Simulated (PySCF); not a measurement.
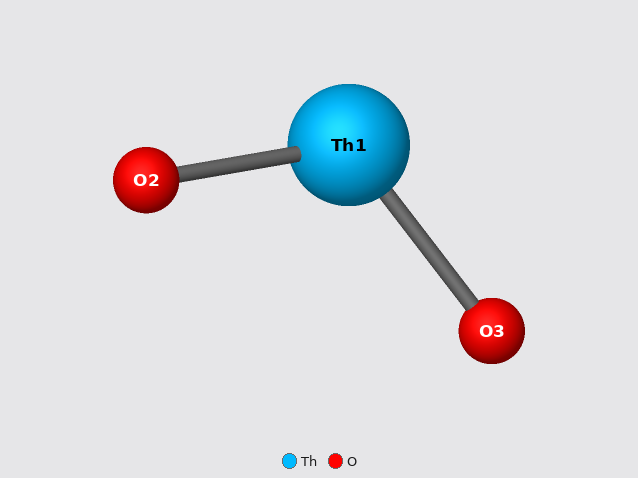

Charge 0, singlet. Harmonic vibrations computed with RKS-based B3LYP, Th Stuttgart RSC 1997 with ECP60, O def2-TZVP; scalar-relativistic core potentials; density fitting (PySCF 2.14.0) at a stationary point of the same level.

Is this a minimum or a saddle point?

Answer. A minimum: no imaginary frequency, and the lowest mode lies at 154 cm⁻¹.

How many vibrational modes are there, and where do they lie?

Answer. 3 modes: 154, 767, 820 cm⁻¹.

The search tried a few shapes and spins; others may lie lower.

The PySCF run behind this (3 atoms in its input) took 48 s of wall time on 4 threads of Arm Neoverse V2. The host was shared, so the time is rough.
